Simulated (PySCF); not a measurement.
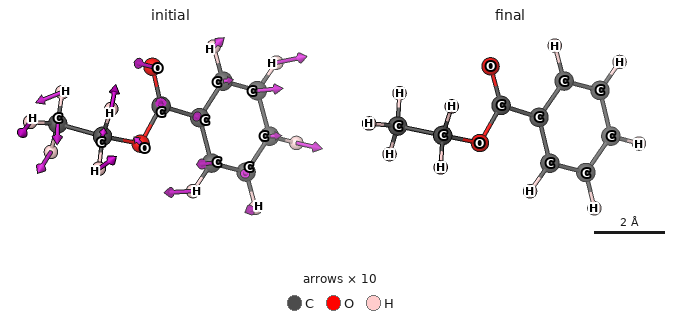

The structure of C9H10O2 before (left) and after (right) a relaxation, at one scale. The purple arrows give the displacements, magnified 10 times.

The picture is a ball-and-stick view, seen at a tilt.

The start comes from GFN2-xTB. Its atoms were then displaced at random by about 0.01 Å.

These are results of PBE0-D3(BJ)/def2-SVP geometry optimisation, gas phase in PySCF, not measurements. 

**Describe what moved and what it gained.**

Over 7 geometry steps the energy falls by 0.238 eV. The largest move after the best rigid fit is that of an H atom, 0.11 Å. Largest moves by element: H 0.11 Å, O 0.10 Å, C 0.08 Å. Near-neighbour distances that change, for instance: C–H 1.035 → 1.101 Å, C–C 1.520 → 1.488 Å, C–H 1.068 → 1.099 Å, C–O 1.309 → 1.338 Å. Bond angles that change, for instance: O–C–O 127.2° → 123.6°, C–C–H 107.3° → 110.8°, H–C–H 111.7° → 108.2°. Cost: 68 s on 2 threads of Intel(R) Xeon(R) 6975P-C, with other jobs on the host.
